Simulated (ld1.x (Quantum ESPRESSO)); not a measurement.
# Erbium: generating and testing a PAW potential

Do these settings give a usable potential? It is generated, then checked for transferability, scattering, ghosts and hardness.

Method: ld1.x (Quantum ESPRESSO) 7.5, PBE, scalar-relativistic.

## Step 1: The atom and the settings

The settings as typed:

```json
{"element": "erbium (Er, Z = 68)", "type": "PAW", "frozen core": "[Kr] 4d10", "valence charge": "22", "reference configuration": "4f12 5s2 5p6 5d0 6s2 6p0", "partial waves": "5s (bound): rcut 1.60, rcutus 2.20 bohr; 6s (bound): rcut 1.60, rcutus 2.20 bohr; 5p (bound): rcut 2.00, rcutus 2.25 bohr; 6p (bound, empty): rcut 2.00, rcutus 2.25 bohr; 5d (bound, empty): rcut 2.30, rcutus 3.10 bohr; 5d channel at 2.45 Ry: rcut 2.30, rcutus 3.10 bohr; 4f (bound): rcut 1.00, rcutus 1.15 bohr; 4f channel at 0.95 Ry: rcut 1.00, rcutus 1.15 bohr", "local potential": "all-electron potential smoothed inside 3.00 bohr (lloc = -1)", "core correction": "not asked for", "augmentation charge": "BESSEL, radius 0.90 bohr"}
```

## Step 2: The generation run

Er.in

```
 &input
   title='Er', zed=68., rel=1, dft='PBE', iswitch=3,
   config='[Xe] 4f12 5d0 6s2 6p0',
   nld=4, rlderiv=3.35, eminld=-6.0, emaxld=5.0, deld=0.02
 /
 &inputp
   pseudotype=3, lpaw=.true., tm=.true., lloc=-1, rcloc=3.00,
   nlcc=.false.,
   which_augfun='BESSEL', rmatch_augfun=0.90,
   file_pseudopw='Er.UPF', file_wfcaegen='ae.wfc', file_wfcncgen='nc.wfc', file_beta='beta', file_chi='chi', file_wfcusgen='us.wfc'
 /
8
5S  1  0   2.00   0.00  1.60  2.20  0.0
6S  2  0   2.00   0.00  1.60  2.20  0.0
5P  2  1   6.00   0.00  2.00  2.25  0.0
6P  3  1   0.00   0.00  2.00  2.25  0.0
5D  3  2   0.00   0.00  2.30  3.10  0.0
5D  3  2   0.00   2.45  2.30  3.10  0.0
4F  4  3  12.00   0.00  1.00  1.15  0.0
4F  4  3   0.00   0.95  1.00  1.15  0.0
 &test
   configts(1)='4f12 5s2 5p6 5d0 6s2 6p0'
 /
```

Started as:

```sh
$ ld1.x < Er.in > Er.out
```

Output in Er.out (without the banner and most projector matrices):

```text
     Program LD1 v.7.5
     --------------------------- All-electron run ----------------------------

     Er
     scalar relativistic calculation

     atomic number is 68.00
     dft =PBE   lsd =0 sic =0 latt =0  beta=0.20 tr2=1.0E-14
     Exchange-correlation= PBE
                           (   1   4   3   4   0   0   0)
     mesh =1267 r(mesh) = 100.03222 a.u. xmin = -7.00 dx = 0.01250
     1 Ry =  13.60569312 eV, c = 137.03599908

     n l     nl                  e(Ry)          e(Ha)          e(eV)
     1 0     1S 1( 2.00)     -4217.1390     -2108.5695    -57377.0984
     2 0     2S 1( 2.00)      -708.4555      -354.2277     -9639.0275
     2 1     2P 1( 6.00)      -626.5417      -313.2708     -8524.5339
     3 0     3S 1( 2.00)      -158.7371       -79.3686     -2159.7284
     3 1     3P 1( 6.00)      -133.8243       -66.9122     -1820.7729
     4 0     4S 1( 2.00)       -31.3107       -15.6554      -426.0042
     4 1     4P 1( 6.00)       -23.1195       -11.5597      -314.5563
     3 2     3D 1(10.00)      -102.6649       -51.3324     -1396.8267
     5 0     5S 1( 2.00)        -3.8116        -1.9058       -51.8596
     5 1     5P 1( 6.00)        -1.9391        -0.9695       -26.3823
     4 2     4D 1(10.00)       -12.1529        -6.0764      -165.3484
     4 3     4F 1(12.00)        -0.2304        -0.1152        -3.1351
     5 2     5D 1( 0.00)        -0.0672        -0.0336        -0.9139
     6 0     6S 1( 2.00)        -0.2816        -0.1408        -3.8307
     6 1     6P 1( 0.00)        -0.0833        -0.0416        -1.1331

     final scf error:  7.5E-15 reached in  36 iterations

     Etot =  -26172.745710 Ry,  -13086.372855 Ha, -356098.346315 eV

     Ekin =   28379.594836 Ry,   14189.797418 Ha,  386124.058287 eV
     Encl =  -64237.700355 Ry,  -32118.850178 Ha, -873998.437961 eV
     Eh   =   10240.621545 Ry,    5120.310772 Ha,  139330.754124 eV
     Exc  =    -555.261735 Ry,    -277.630867 Ha,   -7554.720765 eV

     normalization and overlap integrals

     s(1S/1S) =  1.000000  <r> =   0.0204  <r2> =    0.0006  r(max) =   0.0128
     s(2S/2S) =  1.000000  <r> =   0.0865  <r2> =    0.0088  r(max) =   0.0728
     s(2P/2P) =  1.000000  <r> =   0.0767  <r2> =    0.0072  r(max) =   0.0596
     s(3S/3S) =  1.000000  <r> =   0.2253  <r2> =    0.0580  r(max) =   0.2081
     s(3P/3P) =  1.000000  <r> =   0.2245  <r2> =    0.0584  r(max) =   0.2030
     s(4S/4S) =  1.000000  <r> =   0.5081  <r2> =    0.2915  r(max) =   0.4750
     s(4P/4P) =  1.000000  <r> =   0.5390  <r2> =    0.3307  r(max) =   0.4931
     s(3D/3D) =  1.000000  <r> =   0.2038  <r2> =    0.0487  r(max) =   0.1662
     s(5S/5S) =  1.000000  <r> =   1.2532  <r2> =    1.7706  r(max) =   1.1113
     s(5P/5P) =  1.000000  <r> =   1.4970  <r2> =    2.5602  r(max) =   1.2751
     s(4D/4D) =  1.000000  <r> =   0.5837  <r2> =    0.3958  r(max) =   0.5120
     s(4F/4F) =  1.000000  <r> =   0.8327  <r2> =    0.9773  r(max) =   0.5120
     s(5D/5D) =  1.000000  <r> =   3.6848  <r2> =   17.9426  r(max) =   2.1022
     s(6S/6S) =  1.000000  <r> =   4.0183  <r2> =   18.4506  r(max) =   3.3804
     s(6P/6P) =  1.000000  <r> =   5.8984  <r2> =   40.3831  r(max) =   4.7374

     ------------------------ End of All-electron run ------------------------

     --------------------- Generating PAW atomic setup --------------------

      Generating local potential from pseudized AE potential:
      Matching radius rcloc =   3.0000

      Local pseudo, rcloc= 3.021 Estimated cut-off energy=     2.64 Ry

      Computing core charge for PAW:

       r > 0.67 : true rho core
       r < 0.67 : rho core = a sin(br)/r    a=  71.16  b=   3.80

      Integrated core pseudo-charge :  17.92
      Wfc-us  5S rcutus= 2.183  Estimated cut-off energy=    11.77 Ry
      Wfc-us  6S rcutus= 2.183  Estimated cut-off energy=    23.93 Ry
      Wfc-us  5P rcutus= 2.238  Estimated cut-off energy=    16.82 Ry
      Wfc-us  6P rcutus= 2.238  Estimated cut-off energy=    30.39 Ry
      Wfc-us  5D rcutus= 3.097  Estimated cut-off energy=    11.75 Ry
      Wfc-us  5D rcutus= 3.097  Estimated cut-off energy=    11.53 Ry
      Wfc-us  4F rcutus= 1.139  Estimated cut-off energy=   121.81 Ry
      Wfc-us  4F rcutus= 1.139  Estimated cut-off energy=   138.75 Ry

     Required augmentation: BESSEL   radius:    0.900000
     Suggested rho cutoff for augmentation: 186.76 Ry

     Estimated PAW energy = -886.036529 Ryd

     The PAW screened D coefficients
    -1.48116     0.15985     0.00000     0.00000     0.00000     0.00000
     0.00000     0.00000
     0.15985    -0.12694     0.00000     0.00000     0.00000     0.00000
     0.00000     0.00000
     0.00000     0.00000    -1.76465    -0.33475     0.00000     0.00000
     0.00000     0.00000
     0.00000     0.00000    -0.33475    -0.16151     0.00000     0.00000
     0.00000     0.00000
     0.00000     0.00000     0.00000     0.00000    -0.17631     0.00497
     0.00000     0.00000
     0.00000     0.00000     0.00000     0.00000     0.00497     0.34746
     0.00000     0.00000
     0.00000     0.00000     0.00000     0.00000     0.00000     0.00000
    -7.86227    -3.80106
     0.00000     0.00000     0.00000     0.00000     0.00000     0.00000
    -3.80106    -2.09166

     The PAW descreened D coefficients (US)
    -3.69712    -3.12498     0.00000     0.00000     0.00000     0.00000
     0.00000     0.00000
    -3.12498    -2.08883     0.00000     0.00000     0.00000     0.00000
     0.00000     0.00000
     0.00000     0.00000    -0.85260    -1.37300     0.00000     0.00000
     0.00000     0.00000
     0.00000     0.00000    -1.37300    -0.71546     0.00000     0.00000
     0.00000     0.00000
     0.00000     0.00000     0.00000     0.00000     2.08161     3.24710
     0.00000     0.00000
     0.00000     0.00000     0.00000     0.00000     3.24710     2.70141
     0.00000     0.00000
     0.00000     0.00000     0.00000     0.00000     0.00000     0.00000
    -4.43345    -1.77121
     0.00000     0.00000     0.00000     0.00000     0.00000     0.00000
    -1.77121    -0.88518

     ------------------- End of pseudopotential generation -------------------

     [... the all-electron block is printed once more ...]


     Computing logarithmic derivative in   3.35940
     Computing logarithmic derivative in   3.35940
     Computing the partial wave expansion
     R is outside the sphere for l=    0 j= 0.00
     R is outside the sphere for l=    0 j= 0.00
     R is outside the sphere for l=    1 j= 0.00
     R is outside the sphere for l=    1 j= 0.00
     R is outside the sphere for l=    2 j= 0.00
     R is outside the sphere for l=    2 j= 0.00
     R is outside the sphere for l=    3 j= 0.00
     R is outside the sphere for l=    3 j= 0.00

     ---------------------- Testing the pseudopotential ----------------------

     Er
     scalar relativistic calculation

     atomic number is 68.00   valence charge is 22.00
     dft = SLA  PW   PBX  PBC   lsd =0 sic =0 latt =0  beta=0.20 tr2=1.0E-14
     mesh =1267 r(mesh) = 100.03222 xmin = -7.00 dx = 0.01250

     n l     nl             e AE (Ry)        e PS (Ry)    De AE-PS (Ry)
     4 3     4F   1(12.00)       -0.23043       -0.23059        0.00016
     1 0     5S   1( 2.00)       -3.81161       -3.81178        0.00017
     2 1     5P   1( 6.00)       -1.93906       -1.93920        0.00014
     3 2     5D   1( 0.00)       -0.06717       -0.06724        0.00006
     2 0     6S   1( 2.00)       -0.28155       -0.28162        0.00007
     3 1     6P   1( 0.00)       -0.08328       -0.08333        0.00005

     eps = 8.2E-15  iter = 19

     Etot =  -26172.745710 Ry,  -13086.372855 Ha, -356098.346315 eV
     Etotps =  -886.036526 Ry,    -443.018263 Ha,  -12055.141063 eV

     Ekin =     716.187316 Ry,     358.093658 Ha,    9744.224842 eV
     Encl =   -1420.215382 Ry,    -710.107691 Ha,  -19323.014650 eV
     Ehrt =     373.252954 Ry,     186.626477 Ha,    5078.365143 eV
     Ecxc =    -555.261414 Ry,    -277.630707 Ha,   -7554.716399 eV

     ---------------------- End of pseudopotential test ----------------------
```

Wall time 2.5 s (1 thread, shared host). (Generation and the later configuration tests together.)

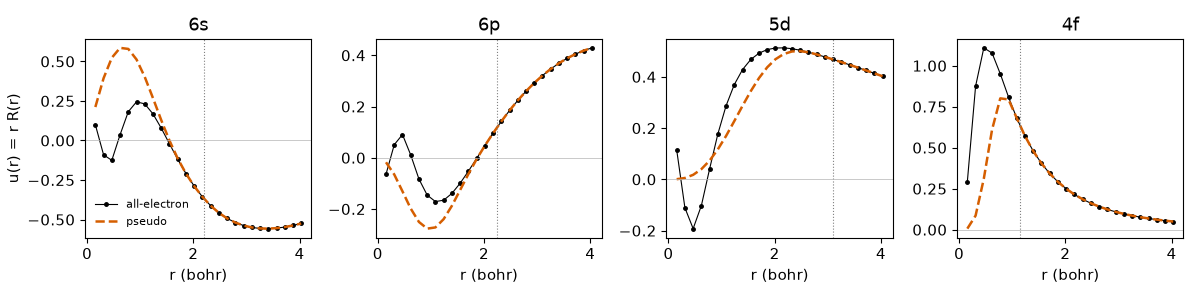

All-electron and pseudo partial waves (6s, 6p, 5d, 4f), with the matching radii dotted. The curves join 26 sampled radii, too few to resolve the innermost nodes.

## Step 3: Testing the new file in other configurations

Er.test.in

```
 &input
   title='Er', zed=68., rel=1, dft='PBE', iswitch=2,
   config='[Xe] 4f12 5d0 6s2 6p0'
 /
 &test
   file_pseudo='Er.UPF', nconf=8,
   configts(1)='4f12 5s2 5p6 5d0 6s2 6p0',
   configts(2)='4f12 5s2 5p6 5d0 6s1 6p0',
   configts(3)='4f12 5s2 5p6 5d0 6s0 6p0',
   configts(4)='4f11 5s2 5p6 5d0 6s0 6p0',
   configts(5)='4f10 5s2 5p6 5d0 6s0 6p0',
   configts(6)='4f13 5s2 5p6 5d0 6s0 6p0',
   configts(7)='4f12 5s2 5p6 5d1 6s0 6p0',
   configts(8)='4f11 5s2 5p6 5d1 6s1 6p0'
 /
```

Started as:

```sh
$ ld1.x < Er.test.in > Er.test.out
```

Er.test.out, the pseudopotential blocks, each with the warnings that came before it:

```text
     ---------------------- Testing the pseudopotential ----------------------

     Er
     scalar relativistic calculation

     atomic number is 68.00   valence charge is 22.00
     dft =SLA  PW   PBX  PBC   lsd =0 sic =0 latt =0  beta=0.20 tr2=1.0E-14
     mesh =1267 r(mesh) = 100.03222 xmin = -7.00 dx = 0.01250

     n l     nl             e AE (Ry)        e PS (Ry)    De AE-PS (Ry)
     4 3     4F   1(12.00)       -0.23043       -0.23059        0.00016
     1 0     5S   1( 2.00)       -3.81161       -3.81178        0.00017
     2 1     5P   1( 6.00)       -1.93906       -1.93920        0.00014
     3 2     5D   1( 0.00)       -0.06717       -0.06724        0.00006
     2 0     6S   1( 2.00)       -0.28155       -0.28162        0.00007
     3 1     6P   1( 0.00)       -0.08328       -0.08333        0.00005

     eps = 8.2E-15  iter = 19

     Etot =  -26172.745710 Ry,  -13086.372855 Ha, -356098.346315 eV
     Etotps =  -886.036526 Ry,    -443.018263 Ha,  -12055.141067 eV

     Ekin =     716.187316 Ry,     358.093658 Ha,    9744.224836 eV
     Encl =   -1420.215382 Ry,    -710.107691 Ha,  -19323.014650 eV
     Ehrt =     373.252954 Ry,     186.626477 Ha,    5078.365144 eV
     Ecxc =    -555.261414 Ry,    -277.630707 Ha,   -7554.716399 eV

     ---------------------- End of pseudopotential test ----------------------

     ---------------------- Testing the pseudopotential ----------------------

     Er
     [...]
     n l     nl             e AE (Ry)        e PS (Ry)    De AE-PS (Ry)
     4 3     4F   1(12.00)       -0.71428       -0.71823        0.00395
     1 0     5S   1( 2.00)       -4.30073       -4.30169        0.00096
     2 1     5P   1( 6.00)       -2.42710       -2.42873        0.00164
     3 2     5D   1( 0.00)       -0.48993       -0.49144        0.00151
     2 0     6S   1( 1.00)       -0.66574       -0.66505       -0.00069
     3 1     6P   1( 0.00)       -0.40271       -0.40246       -0.00025

     eps = 2.9E-15  iter = 19

     Etot =  -26172.276656 Ry,  -13086.138328 Ha, -356091.964506 eV
     Etotps =  -885.567500 Ry,    -442.783750 Ha,  -12048.759640 eV
     dEtot_ae =       0.469054 Ry
     dEtot_ps =       0.469026 Ry,   Delta E=       0.000028 Ry

     [...]
     ---------------------- End of pseudopotential test ----------------------

     Warning: n=1, l=0 expected 0 nodes, found 1
     Warning: n=4, l=3 expected 0 nodes, found 1
     ---------------------- Testing the pseudopotential ----------------------

     Er
     [...]
     n l     nl             e AE (Ry)        e PS (Ry)    De AE-PS (Ry)
     4 3     4F   1(12.00)       -1.28158       -1.28783        0.00625  !
     1 0     5S   1( 2.00)       -4.87461       -4.87577        0.00116
     2 1     5P   1( 6.00)       -2.99670       -2.99874        0.00205
     3 2     5D   1( 0.00)       -0.99065       -0.99309        0.00244
     2 0     6S   1( 0.00)       -1.09388       -1.09172       -0.00216
     3 1     6P   1( 0.00)       -0.75666       -0.75490       -0.00175

     eps = 7.0E-15  iter = 20

     Etot =  -26171.398004 Ry,  -13085.699002 Ha, -356080.009848 eV
     Etotps =  -884.689847 Ry,    -442.344924 Ha,  -12036.818574 eV
     dEtot_ae =       1.347706 Ry
     dEtot_ps =       1.346678 Ry,   Delta E=       0.001027 Ry

     [...]
     ---------------------- End of pseudopotential test ----------------------
```

5 tests gave no usable energy difference (4f11 5s2 5p6 5d0 6s0 6p0; 4f10 5s2 5p6 5d0 6s0 6p0; 4f13 5s2 5p6 5d0 6s0 6p0; 4f12 5s2 5p6 5d1 6s0 6p0; others); the test run stopped with "negative rho".

Energies count from the reference configuration 4f12 5s2 5p6 5d0 6s2 6p0; the error is all-electron less pseudo. A star marks tests that logged a warning.

```csv
valence configuration,charge,ΔE all-electron (eV),error AE − PS (meV)
4f12 5s2 5p6 5d0 6s1 6p0,+1,6.382,+0.4
4f12 5s2 5p6 5d0 6s0 6p0 *,+2,18.336,+14
```

## Step 4: Does it scatter like the atom?

Taken from the files of the generation run. The phase is arctan(r·u′/u) with u = r·R, unwrapped, with energies in Ry. A pole is an energy at which the radial function vanishes at the test radius. The pseudo phase is shifted by a multiple of π to meet the all-electron one at the reference energy. Levels narrower than the energy grid can be missing from the poles. n/a: a narrow level or a reset projector energy made the automatic matching unsafe. The last column is the largest difference on the grid between −1 and +1 Ry.

```tsv
channel	radius (bohr)	reference (Ry)	poles AE	poles PS	window around the reference with phases within 0.05 rad (Ry)	largest difference near zero (rad)
s	3.36	-0.28	1.19	1.19	n/a	n/a
p	3.36	-0.08	-1.90, 2.25	-1.90, 2.24	below 4.5	0.001
d	3.36	-0.07	0.42, 4.20	0.45, 4.63	below 1.7	0.017
f	3.36	-0.23	-0.22, 2.73	-0.22, 2.76	below 4.0	0.000
```

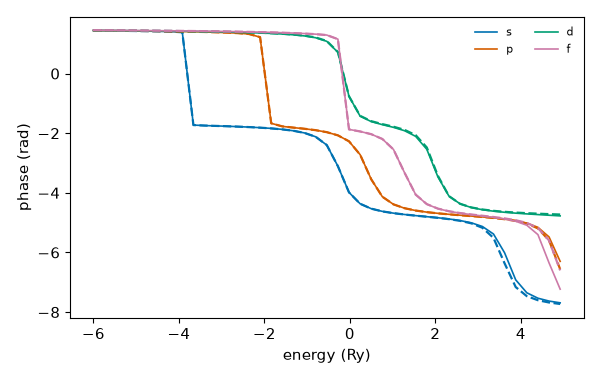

All-electron (solid) and pseudo (dashed) phases against energy.

## Step 5: Plane-wave convergence, by spherical Bessel functions

This step uses the generator's waves and projectors in a separate script. Basis: spherical Bessel functions vanishing at 20 bohr, q² up to the cutoff; potential fixed at the reference.

All-electron valence levels (Ry): 5s -3.8116, 6s -0.2816, 5p -1.9391, 6p -0.0833, 5d -0.0672, 4f -0.2304. The lowest levels of each channel (Ry) by cutoff; the last column sums, over occupied levels, occupation times the distance from the level at 400 Ry. A positive value at high cutoff is not a bound level.

| cutoff (Ry) | s #1 | s #2 | p #1 | p #2 | d #1 | f #1 | Σ f·Δε (mRy) |
| --- | --- | --- | --- | --- | --- | --- | --- |
| 8 | -3.7960 | -0.2498 | -1.8738 | -0.0693 | -0.0651 | 0.0963 | 4407.8 |
| 18 | -3.8113 | -0.2806 | -1.9387 | -0.0808 | -0.0673 | 0.0963 | 3926.2 |
| 35 | -3.8116 | -0.2817 | -1.9390 | -0.0833 | -0.0673 | 0.0963 | 3921.0 |
| 55 | -3.8116 | -0.2817 | -1.9391 | -0.0833 | -0.0673 | 0.0962 | 3919.9 |
| 80 | -3.8116 | -0.2817 | -1.9391 | -0.0833 | -0.0673 | -0.1751 | 664.7 |
| 120 | -3.8116 | -0.2817 | -1.9391 | -0.0833 | -0.0673 | -0.2283 | 26.6 |
| 160 | -3.8116 | -0.2817 | -1.9391 | -0.0833 | -0.0673 | -0.2301 | 4.8 |
| 200 | -3.8116 | -0.2817 | -1.9391 | -0.0833 | -0.0673 | -0.2303 | 2.6 |
| 260 | -3.8116 | -0.2817 | -1.9391 | -0.0833 | -0.0673 | -0.2304 | 0.5 |
| 350 | -3.8116 | -0.2817 | -1.9391 | -0.0833 | -0.0673 | -0.2305 | 0.1 |
| 400 | -3.8116 | -0.2817 | -1.9391 | -0.0833 | -0.0673 | -0.2305 | 0.0 |

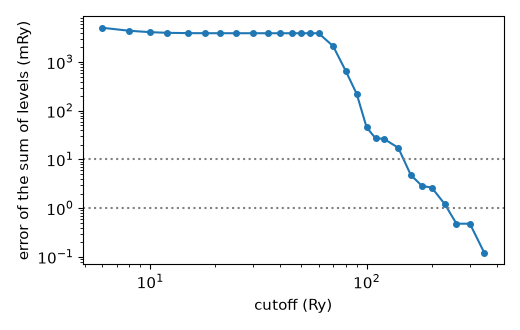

Occupation-weighted error of the valence levels against the cutoff; the dotted lines mark 10 and 1 mRy.

The sum stays within 10 mRy from 160 Ry and within 1 mRy from 260 Ry. The sum leaves out empty levels, which can need more. Ghost test: no level below the all-electron spectrum of its channel (s, p, d, f tested).

## Step 6: Outcome

```
                                                quantity                                                                                  value
               cutoffs for 10 and 1 mRy, occupied levels                                                                      160 Ry and 260 Ry
                                            bound ghosts                                                                             none found
                            largest test error (AE − PS)  +14 meV, for 4f12 5s2 5p6 5d0 6s0 6p0 (this test logged a warning) (5 tests unsolved)
largest phase difference near zero energy, channels read                                                                              0.017 rad
         lowest eigenvalue of the overlap (Bessel basis)                                                                              0.113 (s)
```

In words: By total energies transferability is good where solved: the largest error is 14 meV on 18.3 eV, for 4f12 5s2 5p6 5d0 6s0 6p0. The test run broke off, so later configurations gave nothing; the verdict rests on few tests. It counts as very hard, with 160 Ry needed at the looser tolerance. The slowest occupied level is 4f: taken alone it needs 160 Ry to come within 1 mRy, against 21 Ry for 6s. The Bessel-basis test finds no level below the valence levels. Near zero energy the phases of the channels with partial waves that could be evaluated agree within 0.017 rad. These are tests on the free atom; a crystal test is still owed.
